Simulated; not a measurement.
System: U²⁷⁺ (Z = 92, 65 electrons), configuration [Kr] 4d10 4f14 5s2 5p3 (high spin). The calculation used the in-house radial solver at this level: non-relativistic Kohn-Sham, exchange-only PBE, spin-polarised, spherical densities, point nucleus.

Wanted: the electron density ρ(r) on a logarithmic scale.

The density falls from 510000 electrons/bohr³ at the inner end (r = 0.00055 bohr) to 0.001 at r = 1.53 bohr, a common measure of the size of an atom or ion. At the nucleus d ln ρ/dr is −180 per bohr, near the cusp value −2Z = −184. The steps in the slope mark the shells; the radial density has its minima at 0.021, 0.084 and 0.23 bohr.

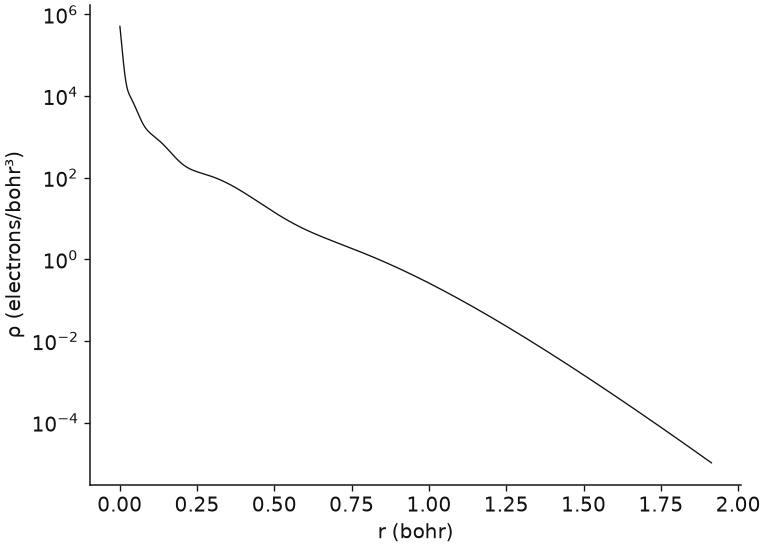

Run time: the run behind this took 0.23 s of wall time on one thread (processor not recorded).
